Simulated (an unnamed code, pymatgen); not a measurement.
**What does LiCa4N3 look like in a diffractometer?**

```cif
data_sample
_cell_length_a 4.07810
_cell_length_b 4.07810
_cell_length_c 28.07779
_cell_angle_alpha 90.0000
_cell_angle_beta 90.0000
_cell_angle_gamma 120.0000
_space_group_name_H-M_alt 'R-3m'
_space_group_IT_number 166
loop_
_space_group_symop_operation_xyz
  'x,y,z'
  '-x,-y,-z'
  '-y,x-y,z'
  'y,-x+y,-z'
  '-x+y,-x,z'
  'x-y,x,-z'
  'y,x,-z'
  '-y,-x,z'
  'x-y,-y,-z'
  '-x+y,y,z'
  '-x,-x+y,-z'
  'x,x-y,z'
  'x+666667/1000000,y+333333/1000000,z+333333/1000000'
  '-x+666667/1000000,-y+333333/1000000,-z+333333/1000000'
  '-y+666667/1000000,x-y+333333/1000000,z+333333/1000000'
  'y+666667/1000000,-x+y+333333/1000000,-z+333333/1000000'
  '-x+y+666667/1000000,-x+333333/1000000,z+333333/1000000'
  'x-y+666667/1000000,x+333333/1000000,-z+333333/1000000'
  'y+666667/1000000,x+333333/1000000,-z+333333/1000000'
  '-y+666667/1000000,-x+333333/1000000,z+333333/1000000'
  'x-y+666667/1000000,-y+333333/1000000,-z+333333/1000000'
  '-x+y+666667/1000000,y+333333/1000000,z+333333/1000000'
  '-x+666667/1000000,-x+y+333333/1000000,-z+333333/1000000'
  'x+666667/1000000,x-y+333333/1000000,z+333333/1000000'
  'x+333333/1000000,y+666667/1000000,z+666667/1000000'
  '-x+333333/1000000,-y+666667/1000000,-z+666667/1000000'
  '-y+333333/1000000,x-y+666667/1000000,z+666667/1000000'
  'y+333333/1000000,-x+y+666667/1000000,-z+666667/1000000'
  '-x+y+333333/1000000,-x+666667/1000000,z+666667/1000000'
  'x-y+333333/1000000,x+666667/1000000,-z+666667/1000000'
  'y+333333/1000000,x+666667/1000000,-z+666667/1000000'
  '-y+333333/1000000,-x+666667/1000000,z+666667/1000000'
  'x-y+333333/1000000,-y+666667/1000000,-z+666667/1000000'
  '-x+y+333333/1000000,y+666667/1000000,z+666667/1000000'
  '-x+333333/1000000,-x+y+666667/1000000,-z+666667/1000000'
  'x+333333/1000000,x-y+666667/1000000,z+666667/1000000'
loop_
_atom_site_label
_atom_site_type_symbol
_atom_site_fract_x
_atom_site_fract_y
_atom_site_fract_z
_atom_site_occupancy
  Ca1 Ca 0.000000 0.000000 0.70515 1
  Ca2 Ca 0.000000 0.000000 0.87805 1
  N1 N 0.000000 0.000000 0.000000 1
  N2 N 0.000000 0.000000 0.78968 1
  Li1 Li 0.666667 0.333333 0.833333 1
```

A made-up structure: cell and coordinates come from a PBE relaxation of a made-up starting structure.

Q: Which lines appear with X-rays of λ = 0.4959 Å between 0° and 20°, and how strong are they (lines of intensity 0.1 or more; isotropic B of 1 Å² (Ca), 1.41 Å² (N) and 1.69 Å² (Li))?

```
2θ (°)   d (Å)      I     hkl
 3.036  9.3593    0.7     003
 6.074  4.6796    2.6     006
 8.115  3.5041   31.7     101
 8.303  3.4250   56.4     012
 9.015  3.1549    1.5     104
 9.117  3.1198    7.3     009
 9.515  2.9896   91.0     015
10.735  2.6507   62.1     107
11.432  2.4895    5.9     018
12.166  2.3398   34.3  0 0 12
12.955  2.1978   51.4  1 0 10
13.767  2.0688    4.7  0 1 11
13.969  2.0391  100.0     110
15.224  1.8719    0.1  0 0 15
15.245  1.8693    0.8     116
15.467  1.8426    1.1  1 0 13
16.176  1.7624    3.4     021
16.271  1.7521    6.9     202
16.347  1.7440    7.3  0 1 14
16.650  1.7125    0.5     024
16.706  1.7068    5.0     119
16.928  1.6845   17.3     205
17.650  1.6162   13.0     027
18.087  1.5775    1.3     208
18.155  1.5716    3.9  1 0 16
18.292  1.5599    0.1  0 0 18
18.564  1.5372   48.5  1 1 12
19.079  1.4961   16.4  0 1 17
19.096  1.4948   12.6  0 2 10
19.662  1.4522    1.4  2 0 11
```

The strongest lines are 110 at 13.97°, 015 at 9.52° and 107 at 10.73°. Calculated with pymatgen: kinematic powder X-ray diffraction, neutral independent atoms without anomalous dispersion, Lorentz-polarisation factor of an unpolarised beam without monochromator. In this Laue class inequivalent planes fall at the same angle; a line is named by one strong member, which may differ between radiations.

Intensity goes as |F|² × multiplicity × Lorentz-polarisation factor, with F = Σ f exp(−B s²) × Σ exp 2πi(hx + ky + lz) over the elements, s = sin θ/λ (f in electrons):

| hkl | s (Å⁻¹) | Ca: f·T × phase sum | N: f·T × phase sum | Li: f·T × phase sum | abs F | m | LP | I |
| --- | --- | --- | --- | --- | --- | --- | --- | --- |
| 110 | 0.245 | 12.28 × (12.00) | 3.58 × (9.00) | 1.47 × (3.00) | 183.9 | 6 | 132.3 | 100.0 |
| 009 | 0.160 | 15.05 × (1.49) | 5.03 × (7.69) | 1.78 × (-3.00) | 55.8 | 2 | 313.6 | 7.3 |
| 0 0 12 | 0.214 | 13.27 × (-11.67) | 4.08 × (-2.93) | 1.57 × (3.00) | 162.1 | 2 | 175.1 | 34.3 |

For 110, |F| is 100 % of what all atoms in phase would give; for 009 it is 24 %.

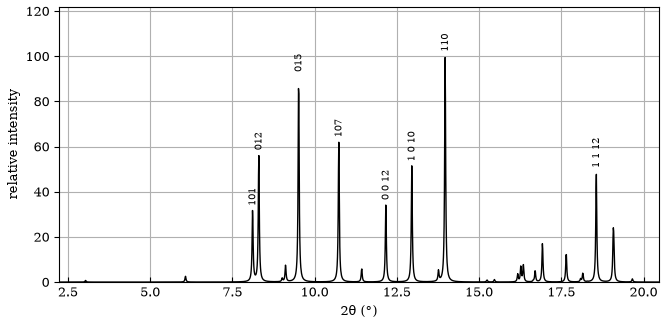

The lines, drawn with a common width; the strongest carry their indices.

Give the powder pattern for neutrons of λ = 2.41 Å, 2θ from 10° to 110° (lines of intensity 2 or more; no thermal factor).

```
 2θ (°)   d (Å)      I     hkl
 29.843  4.6796    2.7     006
 40.227  3.5041   50.4     101
 41.198  3.4250   33.0     012
 44.908  3.1549   15.6     104
 45.443  3.1198   26.9     009
 47.539  2.9896   14.6     015
 54.078  2.6507    3.9     107
 61.995  2.3398   17.6  0 0 12
 66.496  2.1978   60.6  1 0 10
 72.451  2.0391  100.0     110
 80.144  1.8719    4.7  0 0 15
 80.275  1.8693    3.3     116
 86.272  1.7624   16.4     021
 86.906  1.7521   11.1     202
 87.410  1.7440   34.1  0 1 14
 89.440  1.7125    6.0     024
 89.819  1.7068   62.9     119
 91.340  1.6845    6.1     205
103.233  1.5372   62.8  1 1 12
107.301  1.4961    5.6  0 1 17
107.437  1.4948   39.6  0 2 10
```

The strongest lines are 110 at 72.45°, 119 at 89.82° and 1 1 12 at 103.23°. These are simulated lines (pymatgen; kinematic powder neutron diffraction, constant wavelength, bound coherent scattering lengths of natural elements, Lorentz factor 1/(sin² θ cos θ), nuclear scattering alone). In this Laue class inequivalent planes fall at the same angle; a line is named by one strong member, which may differ between radiations.

Intensity goes as |F|² × multiplicity × Lorentz factor, with F = Σ b exp(−B s²) × Σ exp 2πi(hx + ky + lz) over the elements, s = sin θ/λ (b in fm):

| hkl | s (Å⁻¹) | Ca: b·T × phase sum | N: b·T × phase sum | Li: b·T × phase sum | abs F | m | L | I |
| --- | --- | --- | --- | --- | --- | --- | --- | --- |
| 110 | 0.245 | 4.70 × (12.00) | 9.36 × (9.00) | -1.90 × (3.00) | 134.9 | 6 | 3.5 | 100.0 |
| 116 | 0.267 | 4.70 × (0.03) | 9.36 × (2.55) | -1.90 × (3.00) | 18.3 | 12 | 3.1 | 3.3 |
| 012 | 0.146 | 4.70 × (-4.84) | 9.36 × (-2.27) | -1.90 × (3.00) | 49.7 | 6 | 8.6 | 33.0 |

For 110, |F| is 92 % of what all atoms in phase would give; for 116 it is 13 %.

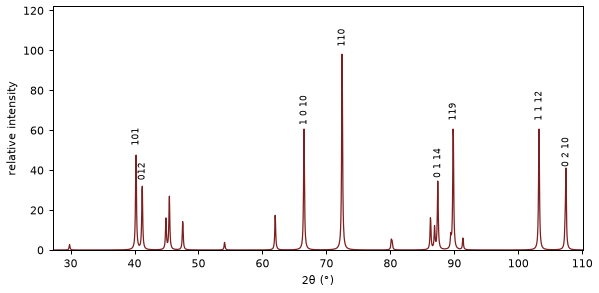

The lines, drawn with a common width; the strongest carry their indices.

Scattering powers: Ca Z = 20, b = 4.7 fm, N Z = 7, b = 9.36 fm and Li Z = 3, b = -1.9 fm. Li scatters neutrons with a negative length.

Wall times of the underlying runs (LiCa4N3), all on 4 threads of Intel Xeon Platinum 8581C at 2.30GHz (Emerald Rapids), shared host:

| program | run | level | atoms | k-mesh | cutoff | wall time |
| --- | --- | --- | --- | --- | --- | --- |
| pymatgen | X-ray powder pattern | – | – | – | – | 1.1 s |
| pymatgen | neutron powder pattern | – | – | – | – | 1 s |
| unnamed code | cell relaxation | PBE | 8 | 7×7×7 | 420 eV | 29 s |

[Logs are printed without paths, hosts, clocks, repeated set-up lines and the standing remarks that a program may print on its own settings, such as how far it seeks lower states.]

[A formula made up here can match a known compound.]
